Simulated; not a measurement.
## Ga2Se3 (alpha (ferroelectric) quintuple layer): converging the G0W0 gap

How do accuracy and time trade against each other in G0W0 on Ga2Se3 (alpha (ferroelectric) quintuple layer)?

Program: an electronic-structure code. Level of theory: G0W0 on PBE, plane waves, PAW; PAW set soft_1. Results are calculated unless marked as measured.

### Step 1. The structure

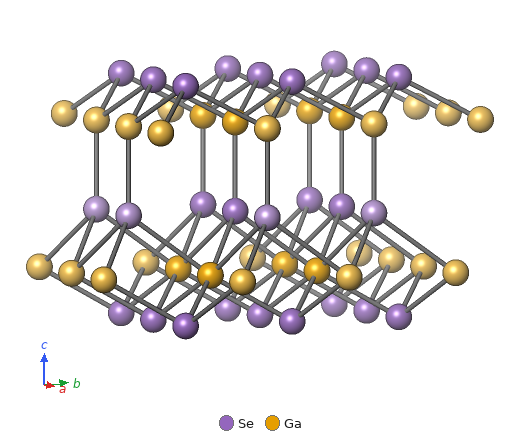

The cell as given, from the side, with the c axis up (selenium purple, gallium orange). 2×2×1 cells are drawn. Some periodic images of atoms are drawn too.

The cell holds 5 atoms: 3 Se and 2 Ga. Cell: a = 3.842 Å, b = 3.842 Å, c = 35.900 Å, α = 90.0°, β = 90.0°, γ = 120.0°. Vacuum lies along c.

The structure was relaxed with PBE. The runs that relaxed it are not among those shown. The Coulomb interaction is cut off across the vacuum.

### Step 2. 89 empty bands, screening to 19.5 eV

G0W0 replaces the xc potential by the self-energy, built once from these orbitals. Only a window of levels is corrected, while the sums run over the empty bands that the input names. This step takes PAW set soft_1 files.

File input.yaml:

```yaml
crystal:
  lattice:
    - [3.8423570834, 0.0, 0.0]
    - [-1.9211785417, 3.3275788446, 0.0]
    - [0.0, 0.0, 35.9]
  atoms:
    - { symbol: Se, position: [0.0, 0.0, 0.5884270315] }
    - { symbol: Ga, position: [0.3333333333, 0.6666666667, 0.556571838] }
    - { symbol: Se, position: [0.3333333333, 0.6666666667, 0.4908311595] }
    - { symbol: Ga, position: [0.6666666667, 0.3333333333, 0.4462090722] }
    - { symbol: Se, position: [0.0, 0.0, 0.4115729685] }
  periodic: [true, true, false]
kpoints:
  mp_grid: { grid: [6, 6, 1] }
hamiltonian:
  xc: pbe
  pseudopotentials: { kind: paw, paw: { folder: soft_1 } }
scf:
  occupations: { method: fixed }
gw:
  n_empty_bands: 89
  ecut_chi: 19.5
  qp_bands: [v2, c2]
  qp_kpoints: band_edges
  screening: { model: contour_deformation }
```

The run is started by

```bash
$ dft run input.yaml --threads 4 --pin off --max-ram 17510MiB --backend cpu --events-out ev --progress --plain --runs-dir out
```

Numbers of over 12 decimals in the logs are rounded to 6 here.

Log:

```text
Engine: dft, aarch64-unknown-linux-gnu
Pseudopotentials: kind: paw
Pseudopotential: Se, paw, valence charge 16, recommended cutoff 420 eV (normal), soft_1/Se.paw
Pseudopotential: Ga, paw, valence charge 13, recommended cutoff 420 eV (normal), soft_1/Ga.paw
Functional definition: PBE
  parameter kappa = 0.804
  parameter beta = 0.066725
  exchange = pbe_x(kappa = kappa, mu = beta*pi^2/3)
  correlation = pbe_c(beta = beta)
Crystal: 5 atoms, lattice volume = 459.008 Å³
Basis set: ecut = 420 eV, 8927 PW (Γ)
Bands: 45, of which v1, the nominal top of the filled ones, is band 37 counted from 1 (36 counted from 0)
Symmetry: 6 space group operations
Space group: P3m1 (ITA 156), of the structure as read, at distance tolerance 7.7e-5 Å
k-points: 7 of 36 (time reversal used)
Non-local potential: Se, projectors of the file, l = 0: 2, l = 1: 2, l = 2: 3, l = 3: 1
Non-local potential: Ga, projectors of the file, l = 0: 2, l = 1: 2, l = 2: 3, l = 3: 1
PAW form: soft (Blöchl's): semilocal exchange-correlation on the pseudo side does not see the compensation charge
PAW one-centre angular grid: Se, 590 points (default); XC on 64 Gauss nodes
PAW one-centre angular grid: Ga, 590 points (default); XC on 64 Gauss nodes
Initial density: superposition of atomic densities (neutral atoms: chi_scale 0, normalization atom)
Initial wavefunctions: pseudopotential atomic-orbital guess
Functional: x = pbe(κ = 0.804, μ = 0.219515), c = pbe(β = 0.066725)
iter 1 solved again at ethr=3.08e-3 eV; its pass at ethr=3.10e-3 eV (dr2=2.28e0 eV) is discarded
SCF iter   1: F=—  HF=-23976.323967 eV  |F-HF|=—  |Δ(HF+E_count)|=         —  Δρ=1.92e-2  dr2=2.29e0  ethr=3.08e-3  ⟨swp⟩=1.0  Hψ=1530  notcnv=0  defer=40
preconditioner: auto → Resta (q_TF=auto, 2.013 Å⁻¹)  ε∞=1.7  [insulator: Δε(μ)=1.601 eV  Ē_g=13.956 eV  n_scr=64 (ndim 8)  ℏωp=11.5 eV  f_vac=0.722  ε∞_Penn≈1.7  vacuum switching on, ρ_ref=1.4e-2 e/Å³]
SCF iter   2: F=—  HF=-23976.184442 eV  |F-HF|=—  |Δ(HF+E_count)|=   1.40e-1  Δρ=1.09e-2  dr2=5.95e0  ethr=3.08e-3  ⟨swp⟩=5.0  Hψ=959  notcnv=0  defer=42  recentre
SCF iter   3: F=—  HF=-23976.144901 eV  |F-HF|=—  |Δ(HF+E_count)|=   3.95e-2  Δρ=1.20e-2  dr2=2.93e0  ethr=3.08e-3  ⟨swp⟩=3.7  Hψ=472  notcnv=0  defer=42
SCF iter   4: F=—  HF=-23975.851014 eV  |F-HF|=—  |Δ(HF+E_count)|=   2.94e-1  Δρ=4.55e-3  dr2=1.83e-1  ethr=3.08e-3  ⟨swp⟩=2.0  Hψ=397  notcnv=0  defer=42
SCF iter   5: F=—  HF=-23975.853550 eV  |F-HF|=—  |Δ(HF+E_count)|=   2.54e-3  Δρ=1.49e-3  dr2=8.21e-2  ethr=2.48e-4  ⟨swp⟩=3.3  Hψ=459  notcnv=0  defer=42
SCF iter   6: F=—  HF=-23975.845751 eV  |F-HF|=—  |Δ(HF+E_count)|=   7.80e-3  Δρ=4.42e-4  dr2=3.86e-3  ethr=1.11e-4  ⟨swp⟩=2.1  Hψ=427  notcnv=0  defer=42
SCF iter   7: F=—  HF=-23975.845785 eV  |F-HF|=—  |Δ(HF+E_count)|=   3.46e-5  Δρ=1.57e-4  dr2=2.63e-4  ethr=5.22e-6  ⟨swp⟩=3.3  Hψ=530  notcnv=0  defer=42
SCF iter   8: F=—  HF=-23975.845763 eV  |F-HF|=—  |Δ(HF+E_count)|=   2.27e-5  Δρ=6.22e-5  dr2=4.02e-5  ethr=3.55e-7  ⟨swp⟩=3.1  Hψ=529  notcnv=0  defer=42
SCF iter   9: F=—  HF=-23975.845761 eV  |F-HF|=—  |Δ(HF+E_count)|=   1.94e-6  Δρ=3.03e-5  dr2=8.54e-6  ethr=5.43e-8  ⟨swp⟩=3.3  Hψ=566  notcnv=0  defer=42
SCF iter  10: F=—  HF=-23975.845761 eV  |F-HF|=—  |Δ(HF+E_count)|=   7.26e-9  Δρ=1.30e-5  dr2=7.45e-7  ethr=1.15e-8  ⟨swp⟩=2.0  Hψ=404  notcnv=0  defer=42
SCF iter  11: F=—  HF=-23975.845761 eV  |F-HF|=—  |Δ(HF+E_count)|=   5.51e-7  Δρ=4.21e-6  dr2=3.08e-7  ethr=1.01e-9  ⟨swp⟩=3.3  Hψ=613  notcnv=0  defer=42
SCF iter  12: F=-23975.845761 eV  HF=-23975.845761 eV  |F-HF|=7.97e-9  |Δ(HF+E_count)|=   2.80e-8  Δρ=1.34e-6  dr2=1.07e-8  ethr=1.35e-10  ⟨swp⟩=18.6  Hψ=1927  notcnv=0
SCF 1 converged in 12 iterations: F = -23975.845761 eV  dr2 = 1.07e-8
  greatest PAW one-centre occupation: 1.000 electrons in one spin orbital (limit 2), on the Se atom at site 4 (counted from 0), in its partial waves of l = 2
NSCF: frozen V_eff on 7 k-points
G₀W₀ screening: q 1/7
[... further progress lines ...]
SCF converged after 12 iterations
Free energy (F): -23975.845761 eV
Harris-Foulkes:  -23975.845761 eV  (|F-HF|=7.97e-9)
Internal energy: -23975.845761 eV  (E = F + TS)
E sigma→0 (E₀):  -23975.845761 eV
Fermi energy:    -5.494708 eV
--- Per-component energies (eV) ---
  E_band       = -2242.840001
  E_kinetic    = 553.197208
  E_local      = -250097.392632  (includes V_loc(G=0)·N_el)
  E_nonlocal   = -1247.141070
  E_hartree    = 125156.671012
  E_xc         = -379.957257
  E_vxc        = -380.487039  (∫ρ·V_xc dr)
  E_paw        = -10376.599926  (= ΣΔE_a)
  E_vpaw       = -1384.347454  (= ΣTr[D̂ρ^β])
  E_aug_tail   = -0.001574  (compensation charges beyond the density's cutoff)
  E_ewald      = 112415.378479
  E_smearing   = -0.000000  (= −TS)
  E_closure    = 0.000000  (closes the sum)
  Σ components = -23975.845761   (vs F -23975.845761, Δ=0.00e0)
--- Band table (eV; the first three rows and the last of 7) ---
  k-point 0: bands = [... 33 lower, -5.8684, -5.8684, -5.6900, -5.6900, -4.5662, -3.6263, -1.8246 (-1.8246°), -1.0554 (-1.0554°), ... 4 higher]
  k-point 1: bands = [... 33 lower, -6.7563, -6.5627, -6.3237, -5.4947, -3.6054, -2.8913, -1.7572 (-1.7572°), -0.9952 (-0.9952°), ... 4 higher]
  k-point 2: bands = [... 33 lower, -7.3995, -7.2829, -6.5113, -5.6490, -4.0237, -3.4620, -2.2190, -0.7683 (-0.7683°), ... 4 higher]
  k-point 6: bands = [... 33 lower, -8.1703, -7.8361, -7.4479, -5.9521, -3.4822, -2.9813, -1.3245, -0.4394, ... 4 higher]
  ° read free of the cell's end (the report's vacuum.weakly_bound_levels)
--- G₀W₀: contour deformation, 7 samples at zero and on the imaginary axis and 2 off it, 36 q-points, 89 empty bands' worth ---
  eigenvalues of the whole cell's RPA ε∞ on this k-mesh (on a slab, of 1 + 4πα/V) = 1.2226, 3.4814, 3.4814; static W/v taken at q = 0 is 0.469655
  gw.qp_kpoints: band_edges: 5 of 7 stored k-points solved, in 1 pass; an edge of the gap read off the rows below is read off those points alone
    valence top: of the k-points left out ik 5 came nearest to being solved in a further pass, in band 37 (counted from 1, as in the quasiparticle table): it holds the edge there only if its correction is more favourable than any solved in that band by at least 0.544 eV; those differ by 0.116 eV
    conduction bottom: of the k-points left out ik 5 came nearest to being solved in a further pass, in band 38 (counted from 1, as in the quasiparticle table): it holds the edge there only if its correction is more favourable than any solved in that band by at least 0.850 eV; those differ by 0.257 eV
  `?` marks the rows in doubt; gw_qp.tsv's column doubts and the gw_qp event give each row's grounds
    ik  band        ε_KS         Σx   Σc(E_QP)       V_xc       Z   E_QP_lin       E_QP  E_QP is
     0    36     -5.6900   -17.8087     2.3564   -15.4600  0.7419    -5.6822    -5.6822  root
     0    37     -5.6900   -17.8087     2.3564   -15.4600  0.7419    -5.6822    -5.6822  root
     0    38     -4.5662   -10.4814    -2.4132   -13.9638  0.7727    -3.4590    -3.4970  root
     0    39     -3.6263   -10.4880    -2.7421   -14.3744  0.7701    -2.4130    -2.4821  root
     1    36     -6.3237   -16.7551     2.4658   -14.1980  0.7233    -6.4154    -6.4151  root
     1    37     -5.4947   -17.8357     2.2776   -15.5985  0.7436    -5.4543    -5.4542  root
     1    38     -3.6054   -11.0181    -2.6362   -14.8383  0.7601    -2.3439    -2.4215  root
     1    39     -2.8913   -10.3165    -2.9633   -14.4337  0.7539    -1.6492    -1.7374  root
     2    36     -6.5113   -16.7328     2.5013   -14.1430  0.7139    -6.6001    -6.5997  root
     2    37     -5.6490   -17.7557     2.3264   -15.4244  0.7403    -5.6539    -5.6539  root
     2    38     -4.0237    -9.7946    -2.5859   -13.3921  0.7644    -2.9648    -3.0122  root
     2    39     -3.4620    -9.7037    -2.9260   -13.7119  0.7619    -2.3162    -2.3797  root
     3    36     -6.4764   -16.7204     2.5215   -14.1138  0.7114    -6.5618    -6.5615  root
     3    37     -5.7595   -17.7236     2.3615   -15.3334  0.7380    -5.7882    -5.7881  root
     3    38     -4.3054    -9.8597    -2.4797   -13.2930  0.7653    -3.3111    -3.3518  root ?
     3    39     -3.9405    -9.7262    -2.7811   -13.5515  0.7674    -2.8431    -2.8963  root
     6    36     -7.4479   -17.0858     2.5141   -14.4827  0.7065    -7.5373    -7.5369  root
     6    37     -5.9521   -17.0388     2.4800   -14.4837  0.7260    -6.0274    -6.0272  root
     6    38     -3.4822    -9.1746    -2.8141   -12.9154  0.7594    -2.5009    -2.5555  root ?
     6    39     -2.9813   -10.4114    -3.0216   -14.6069  0.7527    -1.7058    -1.8074  root ?
```

Wall time 50 s (4 threads of Arm Neoverse V1, shared host); peak memory 1.4 GiB.

The column dr2 measures how far the density is from self-consistency, as an energy; F and HF (Harris–Foulkes) agree once it is small.

This step gave:

```yaml
bands_summed: 126
plane_waves_in_the_screening_matrix: 115
q_points_in_the_mesh: 36
g0w0_gap_on_the_mesh: 1.957 eV
k_of_the_valence_top: 0, 0.1667, 0
k_of_the_conduction_bottom: 0, 0, 0
starting_gap_on_the_mesh: 0.9285 eV
z_at_the_valence_top: 0.7436
z_at_the_conduction_bottom: 0.7727
least_direct_g0w0_gap_on_the_computed_points: 2.185 eV
```

The gap on the mesh goes from 0.93 eV to 1.96 eV, a correction of +1.03 eV. Between the two edge states, bare exchange in place of the xc potential would open the gap by 5.72 eV, and correlation takes back 4.69 eV.

### Step 3. 253 empty bands, screening to 39 eV

Another rung: the empty bands reach about as high as the screening cutoff, so the two stay in balance.

Edit input.yaml of step 2 so:

```diff
@@ -20,4 +20,4 @@
 gw:
-  n_empty_bands: 89
-  ecut_chi: 19.5
+  n_empty_bands: 253
+  ecut_chi: 39.0
   qp_bands: [v2, c2]
```

Log:

```text
[...]
Crystal: 5 atoms, lattice volume = 459.008 Å³
Basis set: ecut = 420 eV, 8927 PW (Γ)
Bands: 45, of which v1, the nominal top of the filled ones, is band 37 counted from 1 (36 counted from 0)
[... 1 set-up line as in the run before ...]
[...]
k-points: 7 of 36 (time reversal used)
[...]
SCF iter  12: F=-23975.845761 eV  HF=-23975.845761 eV  |F-HF|=7.97e-9  |Δ(HF+E_count)|=   2.80e-8  Δρ=1.34e-6  dr2=1.07e-8  ethr=1.35e-10  ⟨swp⟩=18.6  Hψ=1927  notcnv=0
SCF 1 converged in 12 iterations: F = -23975.845761 eV  dr2 = 1.07e-8
[...]
NSCF: frozen V_eff on 7 k-points
G₀W₀ screening: q 1/7
[... further progress lines ...]
SCF converged after 12 iterations
Free energy (F): -23975.845761 eV
[...]
Internal energy: -23975.845761 eV  (E = F + TS)
E sigma→0 (E₀):  -23975.845761 eV
Fermi energy:    -5.494708 eV
[...]
--- Band table (eV; the first three rows and the last of 7) ---
  k-point 0: bands = [... 33 lower, -5.8684, -5.8684, -5.6900, -5.6900, -4.5662, -3.6263, -1.8246 (-1.8246°), -1.0554 (-1.0554°), ... 4 higher]
  k-point 1: bands = [... 33 lower, -6.7563, -6.5627, -6.3237, -5.4947, -3.6054, -2.8913, -1.7572 (-1.7572°), -0.9952 (-0.9952°), ... 4 higher]
  k-point 2: bands = [... 33 lower, -7.3995, -7.2829, -6.5113, -5.6490, -4.0237, -3.4620, -2.2190, -0.7683 (-0.7683°), ... 4 higher]
  k-point 6: bands = [... 33 lower, -8.1703, -7.8361, -7.4479, -5.9521, -3.4822, -2.9813, -1.3245, -0.4394, ... 4 higher]
  ° read free of the cell's end (the report's vacuum.weakly_bound_levels)
[...]
0    36     -5.6900   -17.8087     2.1055   -15.4600  0.7318    -5.9352    -5.9331  root
     0    37     -5.6900   -17.8087     2.1055   -15.4600  0.7318    -5.9352    -5.9331  root
     0    38     -4.5662   -10.4814    -2.6920   -13.9638  0.7634    -3.7500    -3.7758  root
     0    39     -3.6263   -10.4880    -3.0297   -14.3744  0.7608    -2.7345    -2.7696  root
     1    36     -6.3237   -16.7551     2.2476   -14.1980  0.7148    -6.6379    -6.6332  root
     1    37     -5.4947   -17.8357     2.0242   -15.5985  0.7335    -5.7091    -5.7076  root
     1    38     -3.6054   -11.0181    -2.9313   -14.8383  0.7500    -2.6742    -2.7166  root
     1    39     -2.8913   -10.3165    -3.2586   -14.4337  0.7440    -1.9928    -2.0327  root
[...]
6    36     -7.4479   -17.0858     2.3089   -14.4827  0.6992    -7.7457    -7.7422  root
     6    37     -5.9521   -17.0388     2.2553   -14.4837  0.7167    -6.2556    -6.2519  root
     6    38     -3.4822    -9.1746    -3.0662   -12.9154  0.7505    -2.7885    -2.8076  root
     6    39     -2.9813   -10.4114    -3.2936   -14.6069  0.7430    -2.0310    -2.0794  root
```

Elapsed: 2.5 min, on 4 threads; peak memory 3.1 GiB.

This step gave:

```
bands summed                                 : 290
plane waves in the screening matrix          : 211
q-points in the mesh                         : 36
G0W0 gap on the mesh                         : 1.932 eV
k of the valence top                         : 0, 0.1667, 0
k of the conduction bottom                   : 0, 0, 0
starting gap on the mesh                     : 0.9285 eV
Z at the valence top                         : 0.7335
Z at the conduction bottom                   : 0.7634
least direct G0W0 gap on the computed points : 2.157 eV
```

Against the run with 6×6×1 mesh, 89 empty bands, screening to 19.5 eV, PAW set soft_1 files, the gap moves by −0.03 eV.

### Step 4. 546 empty bands, screening to 65 eV

Edit input.yaml of step 3 so:

```diff
@@ -19,5 +19,6 @@
   occupations: { method: fixed }
+  convergence: { dr2_threshold: 1.0e-10 }
 gw:
-  n_empty_bands: 253
-  ecut_chi: 39.0
+  n_empty_bands: 546
+  ecut_chi: 65.0
   qp_bands: [v2, c2]
```

Log:

```text
[...]
Crystal: 5 atoms, lattice volume = 459.008 Å³
Basis set: ecut = 420 eV, 8927 PW (Γ)
Bands: 45, of which v1, the nominal top of the filled ones, is band 37 counted from 1 (36 counted from 0)
[... 1 set-up line as in the run before ...]
[...]
k-points: 7 of 36 (time reversal used)
[...]
1    39     -2.8913   -10.3166    -3.4802   -14.4338  0.7413    -2.2349    -2.2543  root
[...]
6    36     -7.4479   -17.0858     2.1122   -14.4827  0.6952    -7.9480    -7.9388  root
     6    37     -5.9521   -17.0388     2.0437   -14.4837  0.7122    -6.4755    -6.4635  root
     6    38     -3.4821    -9.1746    -3.2595   -12.9154  0.7484    -2.9924    -3.0009  root
     6    39     -2.9813   -10.4114    -3.5045   -14.6069  0.7403    -2.2692    -2.2904  root
[key lines of the parts left out:]
SCF converged after 15 iterations
Free energy (F): -23975.845761 eV
Fermi energy:    -5.494695 eV
```

It took 11 min on 4 threads; peak memory 6.9 GiB.

Numbers from this step:

```
bands summed                                 : 583
plane waves in the screening matrix          : 581
G0W0 gap on the mesh                         : 1.983 eV
k of the valence top                         : 0, 0.1667, 0
k of the conduction bottom                   : 0, 0, 0
starting gap on the mesh                     : 0.9285 eV
least direct G0W0 gap on the computed points : 2.200 eV
```

Against the run with 6×6×1 mesh, 253 empty bands, screening to 39 eV, PAW set soft_1 files, the gap moves by +0.05 eV.

### Step 5. Changing the k mesh: 3×3×1 mesh, 253 empty bands, screening to 39 eV, PAW set soft_1 files

Only the mesh changes. It samples the long-range screening, which converges on its own terms. Bands and cutoff differ from the step before, so it is read against an earlier run that matches them.

Edit input.yaml of step 4 so:

```diff
@@ -13,3 +13,3 @@
 kpoints:
-  mp_grid: { grid: [6, 6, 1] }
+  mp_grid: { grid: [3, 3, 1] }
 hamiltonian:
@@ -19,6 +19,5 @@
   occupations: { method: fixed }
-  convergence: { dr2_threshold: 1.0e-10 }
 gw:
-  n_empty_bands: 546
-  ecut_chi: 65.0
+  n_empty_bands: 253
+  ecut_chi: 39.0
   qp_bands: [v2, c2]
```

Log:

```text
[...]
Crystal: 5 atoms, lattice volume = 459.008 Å³
Basis set: ecut = 420 eV, 8927 PW (Γ)
Bands: 45, of which v1, the nominal top of the filled ones, is band 37 counted from 1 (36 counted from 0)
[... 1 set-up line as in the run before ...]
[...]
k-points: 3 of 9 (time reversal used)
[...]
1    38     -3.9398    -9.7055    -3.1616   -13.3680  0.7350    -3.4280    -3.4389  root
     1    39     -3.3689    -9.5319    -3.5456   -13.6827  0.7282    -2.7464    -2.7637  root
     2    36     -7.3517   -16.9087     2.4149   -14.4748  0.6676    -7.3707    -7.3707  root
     2    37     -5.8680   -16.9269     2.3835   -14.4652  0.6999    -5.9465    -5.9463  root
     2    38     -3.4032    -9.2533    -3.2252   -12.9202  0.7343    -2.9522    -2.9616  root
     2    39     -2.8748   -10.5568    -3.3759   -14.5708  0.7293    -2.2149    -2.2367  root
[key lines of the parts left out:]
SCF converged after 12 iterations
Free energy (F): -23975.303572 eV
Fermi energy:    -5.546125 eV
```

Run time: 39 s. Hardware: 4 threads; peak memory 2.3 GiB.

This step gave:

| Quantity | Value |
| --- | --- |
| bands summed | 290 |
| plane waves in the screening matrix | 211 |
| G0W0 gap on the mesh | 1.693 eV |
| k of the valence top | 0, 0.3333, 0 |
| k of the conduction bottom | 0, 0, 0 |
| starting gap on the mesh | 1.076 eV |
| least direct G0W0 gap on the computed points | 1.745 eV |

Against the run with 6×6×1 mesh, 253 empty bands, screening to 39 eV, PAW set soft_1 files, the gap moves by −0.24 eV, while the start moved by +0.15 eV. A band edge is found at another k point on this mesh.

### Step 6. Convergence and cost

Times are wall times on 4 threads of Arm Neoverse V1, shared host, good to a factor of about two.

| mesh | files | frequency | bands summed | cutoff (eV) | start (eV) | G0W0 (eV) | time | host memory (GiB) |
| --- | --- | --- | --- | --- | --- | --- | --- | --- |
| 6×6×1 | PAW set soft_1 | contour deformation | 126 | 19.5 | 0.929 | 1.957 | 50 s | 1.4 |
| 6×6×1 | PAW set soft_1 | contour deformation | 290 | 39 | 0.929 | 1.932 | 2.5 min | 3.1 |
| 6×6×1 | PAW set soft_1 | contour deformation | 583 | 65 | 0.929 | 1.983 | 11 min | 6.9 |
| 3×3×1 | PAW set soft_1 | contour deformation | 290 | 39 | 1.076 | 1.693 | 39 s | 2.3 |

How the two edges are built up, in eV (the quasiparticle level is the starting level plus Σx plus Σc less Vxc):

| run | edge | start | Σx | Σc | Vxc | Z | QP |
| --- | --- | --- | --- | --- | --- | --- | --- |
| 126 bands | valence top | -5.49 | -17.84 | 2.28 | -15.60 | 0.74 | -5.45 |
| 126 bands | conduction bottom | -4.57 | -10.48 | -2.41 | -13.96 | 0.77 | -3.50 |
| 290 bands | valence top | -5.49 | -17.84 | 2.02 | -15.60 | 0.73 | -5.71 |
| 290 bands | conduction bottom | -4.57 | -10.48 | -2.69 | -13.96 | 0.76 | -3.78 |
| 583 bands | valence top | -5.49 | -17.84 | 1.78 | -15.60 | 0.73 | -5.95 |
| 583 bands | conduction bottom | -4.57 | -10.48 | -2.88 | -13.96 | 0.76 | -3.96 |

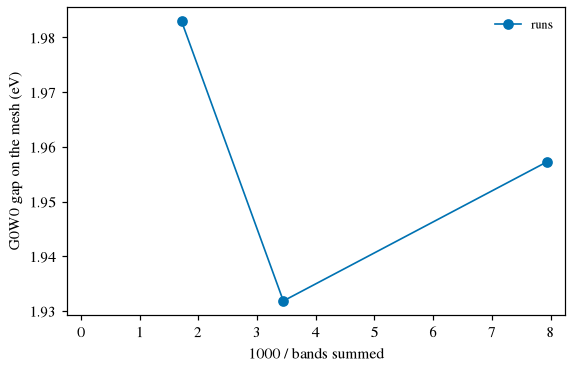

The gap against one over the number of bands.

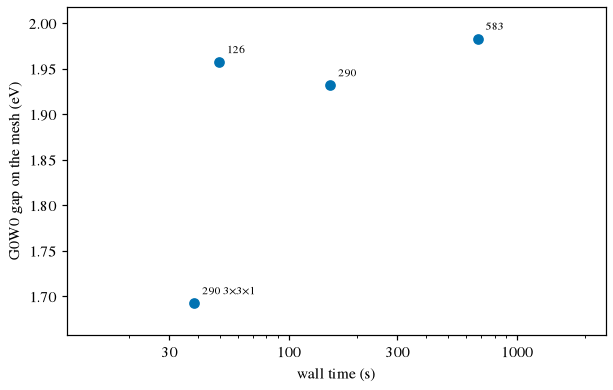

Result against wall time.

### Step 7. Outcome

| Item | Value |
| --- | --- |
| 126 bands, 19.5 eV | 1.957 eV |
| 290 bands, 39 eV | 1.932 eV |
| 583 bands, 65 eV | 1.983 eV |
| mesh and start | 6×6×1, PBE |

From 126 to 583 bands the gap moves by +0.03 eV while the time grows 14-fold. Σc changes by −0.49 eV at the valence top and −0.47 eV at the conduction bottom, so the levels themselves move more than the gap between them. The gap turns back along the series, so no limit is drawn from it. On the 3×3×1 mesh in place of 6×6×1 the gap differs by −0.24 eV, of which +0.15 eV is already in the start. The mesh in the plane is coarse for a sheet; gap and any exciton binding can still move on denser ones. The many-body steps are scalar-relativistic: spin-orbit coupling is not in them.

[Paths, hosts, dates, memory and timing lines, banners, echoed tables and standing remarks are left out of the program output.]

[Logs are printed without paths, hosts, clocks, repeated set-up lines and the standing remarks that a program may print on its own settings, such as how far it seeks lower states.]

[Runs of the session that timed out or met a known fault of the program may be left out.]

[Cells called generated may have been cut or substituted from an entry of the Crystallography Open Database or the Materials Project.]

[Hosts, paths, dates, database ids (printed as entryN), source tags and the programs' standing remarks are cut or masked in the printed files.]
